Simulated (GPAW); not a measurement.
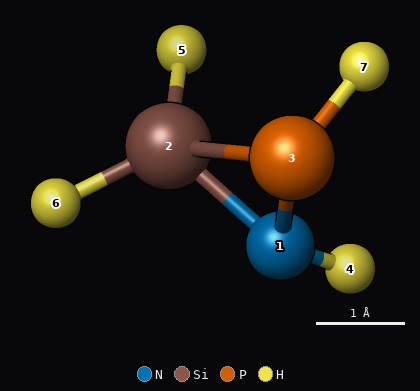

Figure 1. The structure (ball-and-stick view, seen at a tilt; atoms are numbered from 1 in the order of the input).

Property calculation, with input and output: SiPNH₄

The run: property calculation of SiPNH₄, SMILES N1[SiH2]P1. Method and program: PBE/real-space grid, RKS, scalar-relativistic datasets (GPAW 26.7.0).

The geometry comes from this level: GFN2-xTB.

## The input (run.py)
```python
import numpy as np
from ase.io import read
from ase.units import Debye
from gpaw import GPAW

# Geometry
atoms = read("run.sdf")
atoms.center(vacuum=4.5)

# Ground state
gpaw_calc = GPAW(mode="fd", h=0.18, maxiter=150, xc="PBE", txt="-")
atoms.calc = gpaw_calc

energy = atoms.get_potential_energy()
print(f"Energy                  {energy:.5f} eV")
forces = atoms.get_forces()
print("Forces (eV/Ang)")
for symbol, f in zip(atoms.symbols, forces):
    print(f'{symbol:2} {f[0]:9.4f} {f[1]:9.4f} {f[2]:9.4f}')
dipole = atoms.get_dipole_moment() / Debye
print(f"Dipole                  {np.linalg.norm(dipole):.3f} D")
homo, lumo = gpaw_calc.get_homo_lumo()
print(f"HOMO: {homo:.3f} eV")
print(f"LUMO                    {lumo:.3f} eV")
print(f"Gap: {lumo - homo:.3f} eV")
```

## File run.sdf
```

     RDKit          3D

  7  7  0  0  0  0  0  0  0  0999 V2000
   -0.7894   -0.6746    0.1133 N   0  0  0  0  0  0  0  0  0  0  0  0
   -0.0549    0.8826    0.1820 Si  0  0  0  0  0  4  0  0  0  0  0  0
    0.8429   -1.0872    0.6725 P   0  0  0  0  0  0  0  0  0  0  0  0
   -1.2553   -1.1738   -0.6258 H   0  0  0  0  0  0  0  0  0  0  0  0
    0.3700    1.5697   -1.0316 H   0  0  0  0  0  0  0  0  0  0  0  0
   -0.6259    1.6644    1.2590 H   0  0  0  0  0  0  0  0  0  0  0  0
    1.5125   -1.1811   -0.5693 H   0  0  0  0  0  0  0  0  0  0  0  0
  2  1  1  0
  3  2  1  0
  3  1  1  0
  4  1  1  0
  5  2  1  0
  6  2  1  0
  7  3  1  0
M  END
$$$$
```

Machine: 1 thread of Arm Neoverse V1, 24 GiB of memory available, shared host.

Launch command:
```bash
python3 -u run.py | tee run.out
```

## Log
```
__  _  _
 | _ |_)|_||  |
 |__||  | ||/\| - 26.7.0

units:  Angstrom and eV
cores:  1
OpenMP: False

Versions:
  Python: 3.12.14
  ASE:    3.29.0
  Numpy:  2.5.5
  Scipy:  1.18.1
  Libxc:  7.0.0

        _gpaw.cpython-312-aarch64-linux-gnu.so

Input parameters:
  mode=FD(),
  h=0.18,
  maxiter=150,
  xc=XC(name='PBE')

Diagonalizing LCAO Hamiltonian
Converting LCAO to fd mode
        .----------------------------.
       /|                            |
      / |                            |
     /  |                            |
    /   |                            |
   /    |                            |
  /     |                            |
 *      |                            |
 |      |         H                  |
 |      |                            |
 |      |          Si                |
 |      |       N   P                |
 |      |      H      H              |
 |      |                            |
 |      .----------------------------.
 |     /                            /
 |    /                            /
 |   /                            /
 |  /                            /
 | /                            /
 |/                            /
 *----------------------------*

Atoms  # Å, Bohr magnetons
|   | symbol |        x |        y |        z |    initial magnetic moments |
|---|--------|----------|----------|----------|-----------------------------|
| 0 |      N | 4.965900 | 5.006500 | 5.644900 | ( 0.0000,  0.0000,  0.0000) |
| 1 |     Si | 5.700400 | 6.563700 | 5.713600 | ( 0.0000,  0.0000,  0.0000) |
| 2 |      P | 6.598200 | 4.593900 | 6.204100 | ( 0.0000,  0.0000,  0.0000) |
| 3 |      H | 4.500000 | 4.507300 | 4.905800 | ( 0.0000,  0.0000,  0.0000) |
| 4 |      H | 6.125300 | 7.250800 | 4.500000 | ( 0.0000,  0.0000,  0.0000) |
| 5 |      H | 5.129400 | 7.345500 | 6.790600 | ( 0.0000,  0.0000,  0.0000) |
| 6 |      H | 7.267800 | 4.500000 | 4.962300 | ( 0.0000,  0.0000,  0.0000) |

Unit cell  # Å
| periodic |         x |         y |         z |   lengths |    angles |
|----------|-----------|-----------|-----------|-----------|-----------|
|       no | 11.767800 |  0.000000 |  0.000000 | 11.767800 | 90.000000 |
|       no |  0.000000 | 11.845500 |  0.000000 | 11.845500 | 90.000000 |
|       no |  0.000000 |  0.000000 | 11.290600 | 11.290600 | 90.000000 |

Number of symmetries: 1
Symmetry operations  # r_c * U_cc + t_c -> r_c
|   | kind |            matrix            |
|---|------|------------------------------|
| 0 |  E   |  1, 0, 0,  0, 1, 0,  0, 0, 1 |

BZ-sampling:
  Number of BZ points: 1
  Number of IBZ points: 1

  Monkhorst-Pack size: [1, 1, 1]
  Monkhorst-Pack shift: [0, 0, 0]

K-points  # in reciprocal-cell coordinates
|   |                                coordinates |     weight |
|---|--------------------------------------------|------------|
| 0 | (  0.00000000,   0.00000000,   0.00000000) | 1.00000000 |

Uniform wave function grid shape: (np.int64(63), np.int64(63), np.int64(63))
Spin-components: 1 (collinear spins)
Bands:           15
Projectors:      27
Spin-degeneracy: 2
Datatype:        float64

  Storage: CPU
  Wave functions: 30_005_640 bytes (30_005_640 per core)

Parallelization:
  kpt:    1
  domain: 1
  band:   1

Density:
  Valence electrons: 18.0
  Components: 1
  Grid points: [64 64 64]
  Charge: 0.0  # |e|

Potential:
  Grid points: [64 64 64]

species:
  N:
    name:    Nitrogen
    Z:       7.0
    valence: 5
    core:    2
    charge:  0.0  # [|e|]
    file:    N.PBE.gz
    compensation charges:
      type: gauss
      rc: 0.18  # [Å]
      lmax: 2
    cutoffs:
      filter: 1.11  # [Å]
      core: 0.96  # [Å]
    projectors
    | kind |    occ | energy [eV] | rcut [Å] |
    |------|--------|-------------|----------|
    |   2s |  2.000 |     -18.583 |    0.603 |
    |   2p |  3.000 |      -7.089 |    0.529 |
    |    s |        |       8.629 |    0.603 |
    |    p |        |      20.123 |    0.529 |
    |    d |        |       0.000 |    0.577 |

    Using partial waves for N as LCAO basis

  Si:
    name:    Silicon
    Z:       14.0
    valence: 4
    core:    10
    charge:  0.0  # [|e|]
    file:    Si.PBE.gz
    compensation charges:
      type: gauss
      rc: 0.33  # [Å]
      lmax: 2
    cutoffs:
      filter: 1.86  # [Å]
      core: 2.06  # [Å]
    projectors
    | kind |    occ | energy [eV] | rcut [Å] |
    |------|--------|-------------|----------|
    |   3s |  2.000 |     -10.812 |    1.058 |
    |   3p |  2.000 |      -4.081 |    1.058 |
    |    s |        |      16.399 |    1.058 |
    |    p |        |      23.130 |    1.058 |
    |    d |        |       0.000 |    1.058 |

    Using partial waves for Si as LCAO basis

  P:
    name:    Phosphorus
    Z:       15.0
    valence: 5
    core:    10
    charge:  0.0  # [|e|]
    file:    P.PBE.gz
    compensation charges:
      type: gauss
      rc: 0.30  # [Å]
      lmax: 2
    cutoffs:
      filter: 1.69  # [Å]
      core: 1.81  # [Å]
    projectors
    | kind |    occ | energy [eV] | rcut [Å] |
    |------|--------|-------------|----------|
    |   3s |  2.000 |     -13.968 |    0.953 |
    |   3p |  3.000 |      -5.506 |    0.953 |
    |    s |        |      13.244 |    0.953 |
    |    p |        |      21.705 |    0.953 |
    |    d |        |       0.000 |    0.953 |

    Using partial waves for P as LCAO basis

  H:
    name:    Hydrogen
    Z:       1.0
    valence: 1
    core:    0
    charge:  0.0  # [|e|]
    file:    H.PBE.gz
    compensation charges:
      type: gauss
      rc: 0.15  # [Å]
      lmax: 2
    cutoffs:
      filter: 0.85  # [Å]
      core: 0.53  # [Å]
    projectors
    | kind |    occ | energy [eV] | rcut [Å] |
    |------|--------|-------------|----------|
    |   1s |  1.000 |      -6.494 |    0.476 |
    |    s |        |      20.717 |    0.476 |
    |    p |        |       0.000 |    0.476 |

    Using partial waves for H as LCAO basis

Reference energy: -18720.940062  # eV

eigensolver:
  PPCG
  Converge bands: occupied
  niter=2

density mixing:
  MSR1-Mixer
  Pratt-step length: 0.05
  Maximum mixing coefficient: 0.75
  Old densities: 10
  SVD Regularization: 0.005
  Good broyden scale: 1.0
  Trust region scale: 1.0
  Backstep threshold: 4.0
  History deletion threshold: 6.0
  Fourier metric: weight=20.0, sigma=0.015

occupation numbers:
  # Zero width

FastPoissonSolver using
    Stencil: 6*3+1=19 point O(h^6) finite-difference Laplacian
    FFT axes: []
    FST axes: [np.int64(0), np.int64(1), np.int64(2)]

xc functional:
  name: PBE with 2 nearest neighbor stencil
interpolation: tri-quintic # 5. degree polynomial

Initialization done in: 1.836 s

convergence criteria:
- Maximum [total energy] change in last 3 cyles: 0.0005 eV / valence electron
- Maximum integral of absolute [dens]ity change: 0.0001 electrons / valence electron
- Maximum integral of absolute [eigenst]ate change: 4e-08 eV^2 / valence electron
maximum number of iterations: 150

SCF iterations
|iter     |     time |      energy | eigst |  dens |
|---------|----------|-------------|-------|-------|
|iter:   1| 00:00:03 |  -35.016772 | +1.20 |       |
|iter:   2| 00:00:04 |  -34.389364 | +0.11 | -0.60 |
|iter:   3| 00:00:06 |  -31.955124 | +0.55 | -0.64 |
|iter:   4| 00:00:07 |  -31.900563 | -0.16 | -1.19 |
|iter:   5| 00:00:08 |  -31.888251 | -1.04 | -1.56 |
|iter:   6| 00:00:09 |  -31.889899 | -1.89 | -2.17 |
|iter:   7| 00:00:11 |  -31.890166c| -2.81 | -2.53 |
|iter:   8| 00:00:12 |  -31.890188c| -3.51 | -3.04 |
|iter:   9| 00:00:13 |  -31.890192c| -4.33 | -3.58 |
|iter:  10| 00:00:15 |  -31.890193c| -5.07 | -4.10c|
|iter:  11| 00:00:16 |  -31.890193c| -5.83 | -4.58c|
|iter:  12| 00:00:18 |  -31.890193c| -6.48 | -5.05c|
|iter:  13| 00:00:19 |  -31.890193c| -7.15 | -5.31c|
|iter:  14| 00:00:20 |  -31.890193c| -7.53c| -5.70c|

Converged in 14 steps
SCF loop duration: 17.624 s (1.259 s/step)
Energy contributions relative to reference atoms: (reference = -18720.940062)

Energy contributions:
  Kinetic:          39.084853
  Coulomb:         -40.045680
  Zero:              0.346351
  External:          0.000000
  Xc:              -31.275716
  Entropy:           0.000000
  Spinorbit:         0.000000
  ----------------------------
  Free energy:     -31.890193
  Extrapolated:    -31.890193

dipole moment: (-0.080776, 0.171221, -0.318501)  # |e|*Ang

Fermi level: -3.541
Eigenvalues  # (at kpt = [0.000, 0.000, 0.000])
| band index |      eig [eV] | occ [0-2] |
|------------|---------------|-----------|
|          0 |       -21.576 |     2.000 |
|          1 |       -15.134 |     2.000 |
|          2 |       -13.179 |     2.000 |
|          3 |       -11.441 |     2.000 |
|          4 |        -9.425 |     2.000 |
|          5 |        -8.887 |     2.000 |
|          6 |        -7.439 |     2.000 |
|          7 |        -6.831 |     2.000 |
|          8 |        -5.488 |     2.000 |
|          9 |        -1.594 |     0.000 |
|         10 |        -1.304 |     0.000 |
|         11 |        -0.550 |     0.000 |
|         12 |         0.286 |     0.000 |
|         13 |         0.300 |     0.000 |
|         14 |         0.815 |     0.000 |

Gap: 3.894 eV
Transition (v -> c):
  (s=0, k=0, n=8, [0.00, 0.00, 0.00]) -> (s=0, k=0, n=9, [0.00, 0.00, 0.00])
No difference between direct/indirect transitions
vacuum-level: 0.000  # V
Energy                  -31.89019 eV

Forces  # eV/Ang
|        x |        y |        z |
|----------|----------|----------|
| -0.40851 |  0.04790 |  0.07217 |  # N    0
|  0.23189 | -0.73004 |  0.18807 |  # Si   1
|  0.00297 | -0.12666 |  0.72198 |  # P    2
| -0.20850 | -0.20835 | -0.29725 |  # H    3
|  0.10577 |  0.36247 | -0.49068 |  # H    4
| -0.18950 |  0.67557 |  0.42616 |  # H    5
|  0.46392 |  0.05448 | -0.63036 |  # H    6

Force computation time: 0.078  # s
Forces (eV/Ang)
N    -0.4085    0.0479    0.0722
Si    0.2319   -0.7300    0.1881
P     0.0030   -0.1267    0.7220
H    -0.2085   -0.2084   -0.2972
H     0.1058    0.3625   -0.4907
H    -0.1895    0.6756    0.4262
H     0.4639    0.0545   -0.6304
Dipole                  1.780 D
HOMO: -5.488 eV
LUMO                    -1.594 eV
Gap: 3.894 eV
```

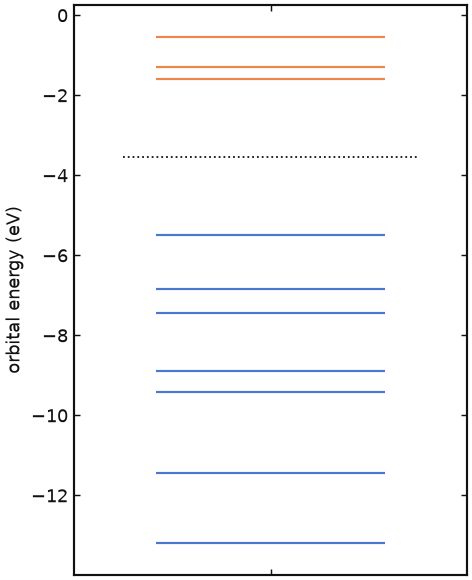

Figure 2. Orbital energies near the frontier; the dotted line parts filled from empty levels, and levels within 0.02 eV of each other stand side by side. Highest filled −5.49 eV, lowest empty −1.59 eV, 3.90 eV apart.

## Key numbers

| quantity | value |
| --- | --- |
| outcome | converged |
| energy relative to the program's reference atoms | −31.8902 eV |
| largest force | 0.821 eV/Å |
| HOMO | −5.49 eV |
| LUMO | −1.59 eV |
| dipole moment | 1.78 D |
| wall time | 20 s |
| peak memory | 0.67 GiB |
